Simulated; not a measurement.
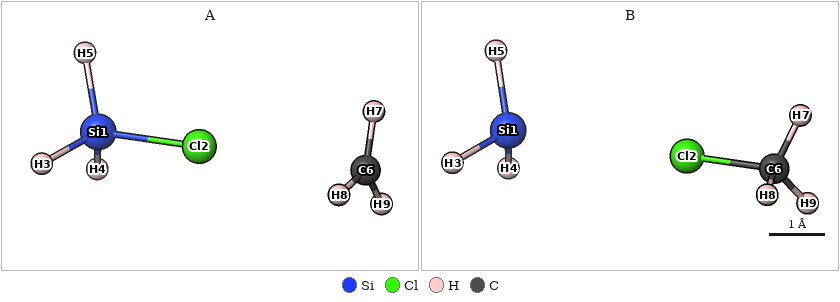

The two relaxed end points of a path for CH$_{6}$ClSi (multiplicity 2), made up at the start of SiH3Cl and CH₃. A ball-and-stick model, seen at a tilt.

The calculation used UKS CAM-B3LYP-D4/def2-SVP.

Settings: 9 movable images; climbing image; force threshold 0.05 eV/Å; iteration limit 60.

Start:
```xyz
9

Si    0.0006    0.0001   -0.2836
Cl    0.0015    0.0016    1.7830
H     1.4033    0.0005   -0.7669
H    -0.7018    1.2142   -0.7669
H    -0.7003   -1.2156   -0.7651
C    -0.0004   -0.0002    5.1801
H    -0.5902   -0.9167    5.1638
H     1.0881   -0.0527    5.1626
H    -0.4993    0.9688    5.1659
```

End:
```xyz
9

Si    0.0007   -0.0001   -0.5813
Cl   -0.0013   -0.0001    3.0752
H     1.4171   -0.0001   -1.0421
H    -0.7075    1.2266   -1.0422
H    -0.7076   -1.2267   -1.0421
C    -0.0002    0.0000    4.8582
H    -0.5597   -0.8719    5.2162
H     1.0351   -0.0487    5.2151
H    -0.4752    0.9208    5.2160
```

**What barrier does the band find between them, and by what path?**

The highest point, image 5, lies 29.9 kcal/mol above the start and 9.0 kcal/mol above the end; the end is at +20.9 kcal/mol relative to the start. Breaking: Si1–Cl2 (2.07 → 2.49 at the top → 3.66 Å). Forming: Cl2–C6 (3.40 → 2.00 at the top → 1.78 Å). The band converged in 9 iterations. The largest component of the band force went from 2.5 to 0.039 eV/Å. The climbing image converged on the top of the path. Its vibrational analysis gives one imaginary mode (473i cm⁻¹), as a transition state must have.

Energies of the converged images:

| image | path (Å) | E (kcal/mol) |
| --- | --- | --- |
| 0 | 0.00 | 0.0 |
| 1 | 0.31 | 0.2 |
| 2 | 0.62 | 0.7 |
| 3 | 0.93 | 2.2 |
| 4 | 1.24 | 11.5 |
| 5 | 1.55 | 29.9 |
| 6 | 1.86 | 25.0 |
| 7 | 2.18 | 22.7 |
| 8 | 2.50 | 21.5 |
| 9 | 2.81 | 21.0 |
| 10 | 3.13 | 20.9 |

The geometry at the top of the path:

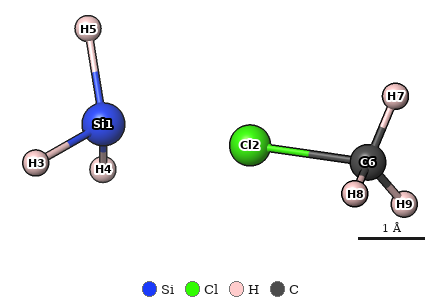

Limits of the set-up: the start holds two separate molecules, 3.4 Å apart at their closest, whose relative position is a soft coordinate.

Cost: 3.4 min on 4 threads of Intel(R) Xeon(R) Platinum 8259CL CPU @ 2.50GHz (Skylake/Cascade Lake) (shared host), peak memory 0.31 GiB.
